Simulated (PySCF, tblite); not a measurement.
# C₅H₁₀AsN: geometry, infrared bands and NMR shifts

What infrared bands and NMR shifts should C₅H₁₀AsN (`C=C/C(C[AsH2])=N/C`) show?

The runs use tblite 0.8.0 and PySCF 2.14.0, with density-fitted response routines of our own; the level of theory stands in each step. All values are computed, except where a source is named. Atoms count from 0, in the outputs and in this text.

### 1 The starting structure

17 atoms, charge 0, multiplicity 1; geometry from: force field or distance geometry start.

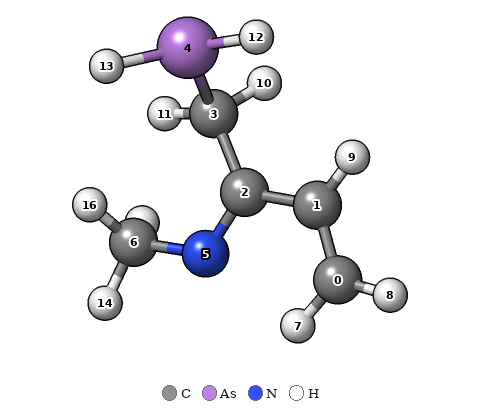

As it starts; carbon grey, arsenic purple, nitrogen blue, hydrogen white, atoms numbered.

### 2 Optimising the geometry with GFN2-xTB

The job: settings as JSON, then the geometry in Å.

```
{"job": {"kind": "relax", "xc": "GFN2-xTB", "basis": "xTB"}, "charge": 0, "multiplicity": 1}
C     -1.679500    -2.043500    -0.128500
C     -0.582500    -1.495600    -0.643800
C     -0.277500    -0.124100    -0.248100
C      0.894700     0.633800    -0.727800
As     2.607200    -0.183200    -0.220200
N     -1.106300     0.495200     0.538900
C     -0.833100     1.866100     0.930700
H     -2.280200    -1.390300     0.539400
H     -1.979400    -3.059400    -0.354200
H      0.061900    -2.066800    -1.289100
H      0.839700     0.564400    -1.848400
H      0.897000     1.693200    -0.484600
H      2.763000    -1.658600    -0.646800
H      3.061200     0.120200     1.233000
H     -1.569300     2.086500     1.768600
H     -1.001400     2.608400     0.165400
H      0.177600     1.965800     1.405600
```

The run is started by

```console
> OMP_NUM_THREADS=1 python probes_run.py task.json out
```

The driver reads the jobs from task.json and runs them one after another.

The log of the run:

```text
step      E/eV     max force
  0    -570.58582    3.924
  1    -571.01241    3.225
  2    -571.47848    1.837
  3    -571.72206    1.490
  4    -571.87164    1.101
  5    -571.96436    0.924
  6    -572.06651    0.844
  7    -572.10412    0.582
  8    -572.12393    0.265
  9    -572.13478    0.272
 10    -572.14768    0.283
 11    -572.16060    0.270
 12    -572.17184    0.353
 13    -572.18369    0.378
 14    -572.19868    0.352
 15    -572.21616    0.433
 16    -572.23284    0.363
 17    -572.24499    0.277
 18    -572.25207    0.222
 19    -572.25719    0.184
 20    -572.26227    0.214
 21    -572.26726    0.162
 22    -572.27207    0.154
 23    -572.27628    0.139
 24    -572.27965    0.154
 25    -572.28260    0.134
 26    -572.28553    0.155
 27    -572.28844    0.133
 28    -572.29115    0.128
 29    -572.29328    0.107
 30    -572.29488    0.093
 31    -572.29658    0.122
 32    -572.29870    0.132
 33    -572.30102    0.124
 34    -572.30316    0.107
 35    -572.30514    0.116
 36    -572.30749    0.121
 37    -572.31063    0.148
 38    -572.31392    0.144
 39    -572.31650    0.134
 40    -572.31857    0.119
 41    -572.32069    0.108
 42    -572.32318    0.155
 43    -572.32569    0.160
 44    -572.32760    0.103
 45    -572.32889    0.078
 46    -572.32994    0.075
 47    -572.33107    0.095
 48    -572.33232    0.096
 49    -572.33362    0.079
 50    -572.33490    0.093
 51    -572.33604    0.085
 52    -572.33701    0.096
 53    -572.33787    0.070
 54    -572.33876    0.068
 55    -572.33968    0.063
 56    -572.34059    0.068
 57    -572.34143    0.074
 58    -572.34222    0.073
 59    -572.34304    0.080
 60    -572.34389    0.066
 61    -572.34452    0.066
 62    -572.34499    0.050
 63    -572.34535    0.058
 64    -572.34565    0.038
 65    -572.34590    0.041
 66    -572.34610    0.032
 67    -572.34627    0.028
 68    -572.34640    0.025
 69    -572.34649    0.027
 70    -572.34658    0.018
 71    -572.34664    0.020
 72    -572.34669    0.013
 73    -572.34673    0.017
 74    -572.34677    0.017
 75    -572.34682    0.023
 76    -572.34689    0.021
 77    -572.34696    0.021
 78    -572.34703    0.021
 79    -572.34710    0.022
 80    -572.34720    0.021
 81    -572.34729    0.025
 82    -572.34737    0.024
 83    -572.34743    0.017
 84    -572.34749    0.018
 85    -572.34755    0.018
 86    -572.34761    0.016
 87    -572.34767    0.017
 88    -572.34771    0.020
 89    -572.34777    0.021
 90    -572.34787    0.030
 91    -572.34800    0.040
 92    -572.34814    0.040
 93    -572.34828    0.031
 94    -572.34839    0.023
 95    -572.34851    0.024
 96    -572.34861    0.026
 97    -572.34869    0.021
 98    -572.34874    0.014
 99    -572.34878    0.012
100    -572.34882    0.012
101    -572.34885    0.011
102    -572.34887    0.009
```

The steps of the relaxation: (not every step is listed)

```csv
step,energy from step 0 (eV),largest force (eV/Å)
0,0.0000,3.9241
1,-0.4266,3.2247
2,-0.8927,1.8365
3,-1.1362,1.4903
4,-1.2858,1.1010
5,-1.3785,0.9241
6,-1.4807,0.8445
7,-1.5183,0.5819
8,-1.5381,0.2647
16,-1.6470,0.3631
24,-1.6938,0.1536
32,-1.7129,0.1320
40,-1.7328,0.1187
48,-1.7465,0.0955
56,-1.7548,0.0675
64,-1.7598,0.0383
72,-1.7609,0.0134
80,-1.7614,0.0205
88,-1.7619,0.0202
96,-1.7628,0.0261
97,-1.7629,0.0212
98,-1.7629,0.0137
99,-1.7630,0.0121
100,-1.7630,0.0119
101,-1.7630,0.0110
102,-1.7631,0.0091
```

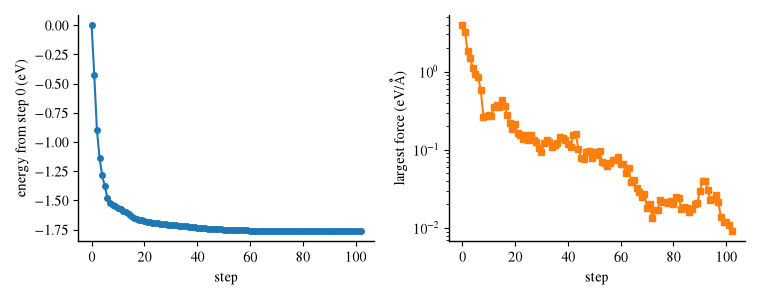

Energy and largest force along the relaxation.

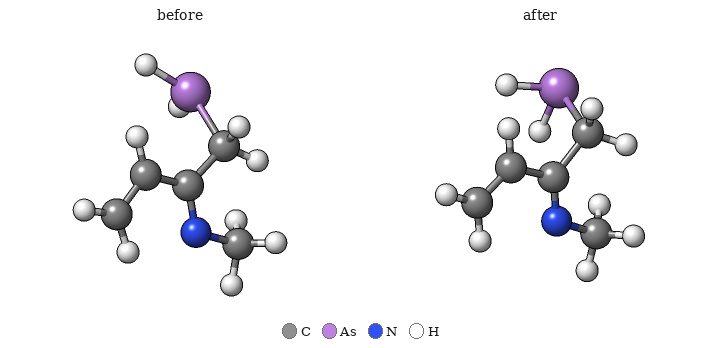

The geometry before (left) and after (right).

Close pairs (by a distance rule), those that changed most:

| bond | before (Å) | after (Å) | change (Å) |
| --- | --- | --- | --- |
| As4–H13 | 1.552 | 1.501 | -0.052 |
| C6–H14 | 1.137 | 1.090 | -0.047 |
| As4–H12 | 1.544 | 1.500 | -0.043 |
| C0–H7 | 1.111 | 1.076 | -0.034 |
| C3–As4 | 1.964 | 1.996 | +0.032 |
| C3–H10 | 1.124 | 1.094 | -0.030 |
| C2–N5 | 1.300 | 1.270 | -0.030 |
| C6–H16 | 1.121 | 1.100 | -0.022 |

The final coordinates are the input of the step that follows.

### 3 Vibrational analysis with GFN2-xTB

The job: settings as JSON, then the geometry in Å.

```
{"job": {"kind": "ir", "xc": "GFN2-xTB", "basis": "xTB"}, "charge": 0, "multiplicity": 1}
C     -1.591142    -2.097225    -0.169022
C     -0.579713    -1.409873    -0.681871
C     -0.248828    -0.037851    -0.286069
C      0.911975     0.576324    -0.999396
As     2.623880     0.051501    -0.116816
N     -0.931593     0.504527     0.637240
C     -0.655691     1.829559     1.100389
H     -2.219896    -1.648070     0.580144
H     -1.816850    -3.104251    -0.476284
H      0.063021    -1.845790    -1.439483
H      0.966365     0.226097    -2.034526
H      0.856017     1.667410    -1.013611
H      2.298806    -1.412997    -0.093225
H      2.102395     0.158747     1.286066
H     -1.257322     1.997931     1.993789
H     -0.932800     2.578630     0.350726
H      0.404379     1.977362     1.352041
```

The log of the run:

```text
mode    cm-1     km/mol
  1      49.3      0.52
  2      83.9      0.50
  3     123.8      1.49
  4     133.0      0.31
  5     137.7      2.76
  6     219.9      1.68
  7     249.8      3.84
  8     332.1      0.15
  9     437.7      3.82
 10     461.9     12.90
 11     554.3     29.78
 12     587.9     10.97
 13     645.0      2.03
 14     701.5     15.78
 15     764.1     13.32
 16     825.2     12.06
 17     884.5     37.77
 18     900.3      8.48
 19    1001.6     13.18
 20    1012.4     12.97
 21    1019.3    135.70
 22    1053.1      3.26
 23    1060.2      3.39
 24    1115.8     39.61
 25    1132.5      9.26
 26    1154.8     78.09
 27    1219.5     36.75
 28    1305.2      4.08
 29    1380.0      6.02
 30    1385.9      3.76
 31    1440.1      1.75
 32    1474.1      1.67
 33    1487.1      2.95
 34    1645.4     45.21
 35    1692.4     68.47
 36    1939.9    775.06
 37    1950.9    481.28
 38    2864.3     60.53
 39    2923.2     35.01
 40    2924.8     37.79
 41    2952.2     38.63
 42    3002.6     34.77
 43    3020.8     48.20
 44    3105.8     14.28
 45    3143.7     21.03
```

Which atoms move in the most intense modes:

```
cm⁻¹  km/mol                               atoms
1019   135.7                  H12 47 %, H13 47 %
1155    78.1         H11 38 %, H10 29 %, C3 22 %
1645    45.2  C2 27 %, C1 27 %, C0 22 %, N5 20 %
1692    68.5  C2 28 %, C1 24 %, N5 22 %, C0 20 %
1940   775.1                  H13 51 %, H12 48 %
1951   481.3                  H12 51 %, H13 48 %
2864    60.5                            H16 92 %
3021    48.2                             H9 92 %
```

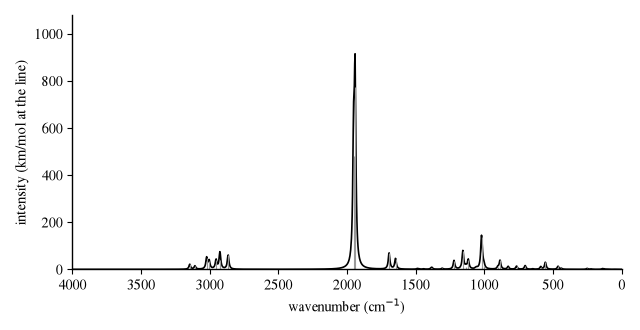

The infrared spectrum from these modes, unscaled. Lines are broadened to a width of 14 cm⁻¹ (Lorentzian).

### 4 Shielding tensors: PBE0/pcSseg-1

Same as in step 3 but for these lines:

```diff
@@ -1,2 +1,2 @@
-{"job": {"kind": "ir", "xc": "GFN2-xTB", "basis": "xTB"}, "charge": 0, "multiplicity": 1}
+{"job": {"kind": "nmr", "xc": "PBE0", "basis": "pcSseg-1"}, "charge": 0, "multiplicity": 1}
 C     -1.591142    -2.097225    -0.169022
```

Method: GIAO PBE0/pcSseg-1 NMR shielding, non-relativistic, gas phase.

The log of the run:

```text
coarse grid: 63072 points
cycle   1  E = -2486.2173331854  dE = -7.449e-02  |g| = 7.854e-01  |ddm| = 3.787e+00
cycle   2  E = -2486.1789727617  dE =  3.836e-02  |g| = 7.686e-01  |ddm| = 1.335e+00
cycle   3  E = -2486.2599125194  dE = -8.094e-02  |g| = 2.773e-01  |ddm| = 1.053e+00
cycle   4  E = -2486.2757557918  dE = -1.584e-02  |g| = 7.638e-02  |ddm| = 3.024e-01
cycle   5  E = -2486.2768852488  dE = -1.129e-03  |g| = 1.347e-02  |ddm| = 8.062e-02
cycle   6  E = -2486.2769323448  dE = -4.710e-05  |g| = 4.662e-03  |ddm| = 1.924e-02
cycle   7  E = -2486.2769376369  dE = -5.292e-06  |g| = 1.411e-03  |ddm| = 5.513e-03
final grid: 133832 points
cycle   8  E = -2486.2769195999  dE =  7.600e-07  |g| = 2.295e-03  |ddm| = 4.179e-03
cycle   9  E = -2486.2769167977  dE =  2.802e-06  |g| = 4.008e-03  |ddm| = 5.617e-03
cycle  10  E = -2486.2769209772  dE = -4.180e-06  |g| = 2.247e-04  |ddm| = 3.572e-03
cycle  11  E = -2486.2769209903  dE = -1.300e-08  |g| = 3.663e-05  |ddm| = 2.848e-04
cycle  12  E = -2486.2769209904  dE = -1.342e-10  |g| = 1.152e-05  |ddm| = 4.263e-05
converged SCF energy = -2486.2769209904

GIAO shielding tensors (ppm)
atom      isotropic    diamagn.    paramagn.     s11        s22        s33       span
  0 C       57.398     253.178    -195.779    -59.771     55.038    176.928    236.700
  1 C       44.656     257.476    -212.820    -67.689     61.857    139.798    207.487
  2 C       14.620     255.308    -240.688   -102.393     20.445    125.807    228.200
  3 C      165.143     252.765     -87.623    155.127    162.077    178.224     23.097
  4 As    1664.625    2875.827   -1211.201   1432.560   1622.290   1939.025    506.465
  5 N      -72.065     329.863    -401.927   -421.632    -74.208    279.647    701.278
  6 C      147.270     248.725    -101.454    132.717    135.675    173.419     40.702
  7 H       24.660      32.127      -7.467     22.400     22.830     28.751      6.351
  8 H       26.041      28.476      -2.435     23.283     25.496     29.344      6.060
  9 H       25.409      32.973      -7.564     21.374     24.216     30.636      9.262
 10 H       30.046      31.693      -1.647     26.483     26.833     36.821     10.338
 11 H       29.257      32.071      -2.814     25.051     28.054     34.666      9.615
 12 H       28.403      30.008      -1.605     21.361     25.479     38.369     17.008
 13 H       28.893      30.163      -1.270     21.371     26.114     39.194     17.824
 14 H       27.431      29.567      -2.135     23.311     26.625     32.358      9.047
 15 H       28.458      30.181      -1.723     24.771     26.947     33.658      8.887
 16 H       28.562      31.573      -3.011     23.666     30.547     31.472      7.807
```

Wall time 79 s (1 thread of Arm Neoverse N1, shared host); peak memory 0.99 GiB.

The references, computed at this level on geometries of the same kind, shield at (ppm): ¹H TMS 31.72, ¹³C TMS 186.9, ¹⁵N NH3 267.7, ⁷⁵As AsH3 1989. Their shielding less the atom's gives the shift. The references are single molecules in the gas phase, so shifts against H2O, NH3, PH3, H3PO4 or CFCl3 are not on the usual liquid scales and can be off by tens of ppm. Shifts against hydride references such as AlH4− lie on their own scale. Atoms listed in one row are averaged.

```csv
atoms,environment,σ (ppm),δ (ppm)
C2,C=N carbon,14.6,172.3
C1,alkene CH,44.7,142.3
C0,terminal =CH2 carbon,57.4,129.5
C6,methyl carbon bonded to N,147.3,39.7
C3,sp3 CH2 bonded to As,165.1,21.8
H7,hydrogen on a terminal =CH2 carbon,24.66,7.06
H9,hydrogen on an alkene CH,25.41,6.31
H8,hydrogen on a terminal =CH2 carbon,26.04,5.68
"H14, H15, H16",hydrogen on a methyl carbon bonded to N,28.15,3.57
"H12, H13",hydrogen on an arsenic bonded to C,28.65,3.07
"H10, H11",hydrogen on an sp3 CH2 bonded to As,29.65,2.07
As4,"arsenic bonded to C, 2 H",1665,324
N5,imine nitrogen,-72.1,339.8
```

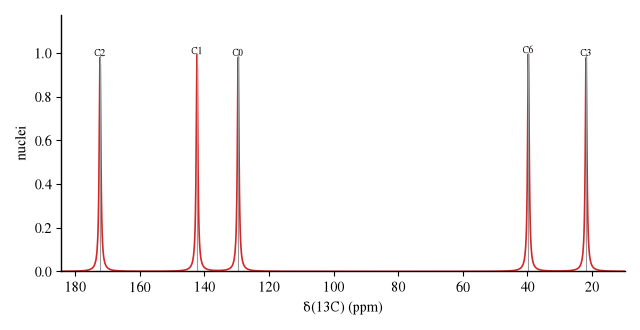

¹³C lines at the computed shifts, without couplings. Lines are broadened to a width of 0.60 ppm (Lorentzian).

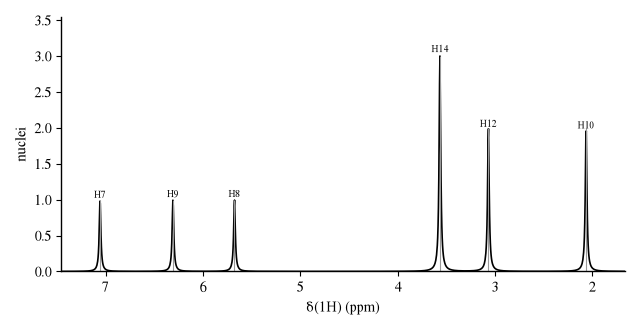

¹H lines at the computed shifts, without couplings. Lines are broadened to a width of 0.02 ppm (Lorentzian).

The run also stored atomic charges by several schemes (e):

| atoms | Mulliken | IAO | Hirshfeld | ESP fit |
| --- | --- | --- | --- | --- |
| C0 | -0.06 | -0.27 | -0.08 | -0.11 |
| C1 | -0.22 | -0.17 | -0.06 | -0.54 |
| C2 | 0.09 | 0.16 | 0.07 | 0.41 |
| C3 | -0.33 | -0.47 | -0.12 | -0.11 |
| As4 | 0.00 | 0.23 | 0.14 | -0.20 |
| N5 | -0.45 | -0.30 | -0.15 | -0.34 |
| C6 | -0.12 | -0.31 | -0.08 | -0.24 |

Hirshfeld charges:

C0 -0.08; C1 -0.06; C2 0.07; C3 -0.12; As4 0.14; N5 -0.15; C6 -0.08; H7 0.04; H8 0.05; H9 0.04; H10 0.05; H11 0.04; H12 -0.03; H13 -0.03; H14 0.04; H15 0.04; H16 0.03

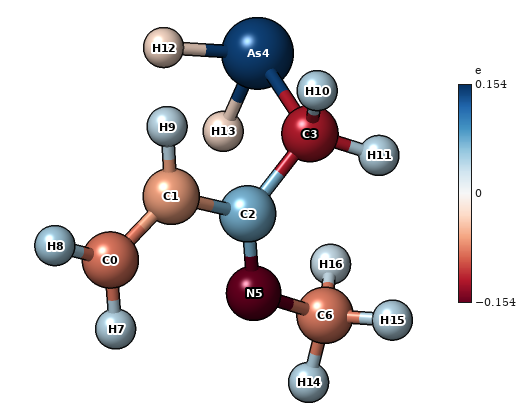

Hirshfeld charges, as colours on the atoms.

Mayer bond orders: C0–C1 1.97, C1–C2 1.00, C2–C3 0.98, C3–As4 0.97, C2–N5 1.94, N5–C6 1.00.

Orbitals, density, ELF and potential are computed afterwards from the orbital file.

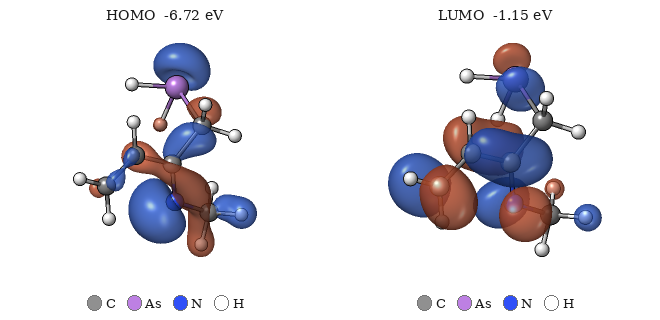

Frontier orbitals at PBE0/pcSseg-1; each surface holds 70 % of the orbital's density, blue and red mark the sign.

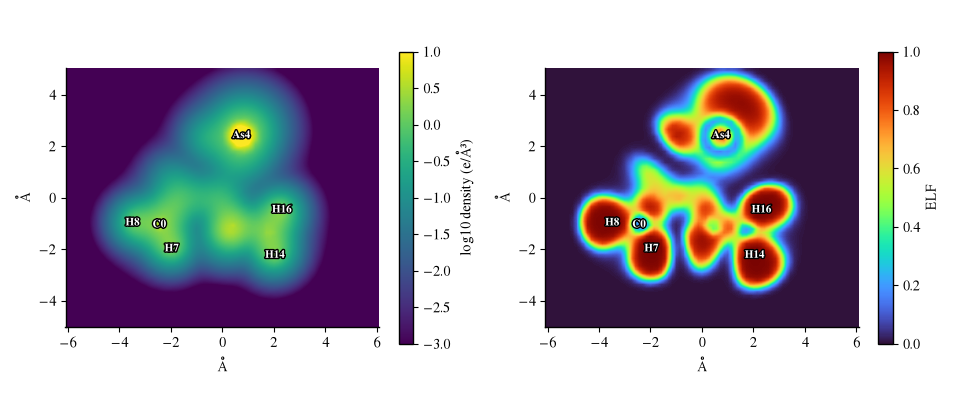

Density (left) and ELF (right) in a plane through or near 6 of the atoms.

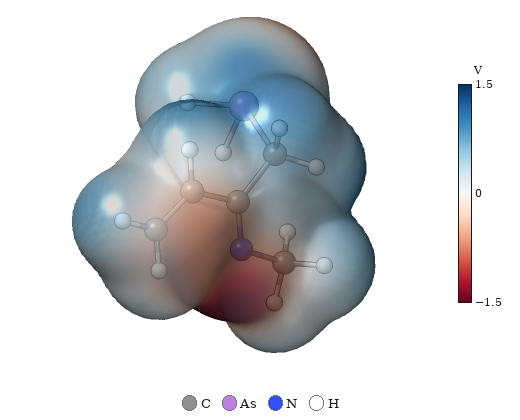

The potential that a unit positive charge feels on the 0.002 e/bohr³ surface, from -1.50 V near N5 to 1.01 V near H10.

### 5 Results

| quantity | value |
| --- | --- |
| strongest single infrared mode (GFN2-xTB) | 1940 cm⁻¹, 775 km/mol |
| zero-point energy (GFN2-xTB) | 82.2 kcal/mol |
| ¹³C shifts against TMS (PBE0/pcSseg-1) | 172.3, 142.3, 129.5, 39.7, 21.8 ppm |
| ¹H shifts against TMS (PBE0/pcSseg-1, means over atoms taken as alike) | 7.06, 6.31, 5.68, 3.57, 3.07, 2.07 ppm |
| ⁷⁵As shifts against AsH3 (PBE0/pcSseg-1) | 324 ppm |
| ¹⁵N shifts against NH3 (PBE0/pcSseg-1) | 339.8 ppm |
| surface potential, least and greatest | -1.50 V and 1.01 V |

In words: Relaxing lowered the energy by 1.763 eV in 102 steps; the close pair that moved most is As4–H13, from 1.552 to 1.501 Å. No mode is imaginary among the 45: a minimum at this level. The strongest single mode, at 1940 cm⁻¹, moves mainly H13 and H12. GFN2-xTB is a fitted tight-binding method: band positions and strengths are rough. Its intensities can rank the bands wrongly. At PBE0/pcSseg-1: The largest span, 701 ppm, is at N5, where the paramagnetic term is -402 ppm. At PBE0/pcSseg-1, counted by nearest atom on the grid, the HOMO lies on N5 49 %; As4 13 %, the LUMO on N5 21 %; C0, C2 about 19 % each. Spin-orbit coupling is left out, which matters for shieldings and couplings at and beside the heavy atoms.
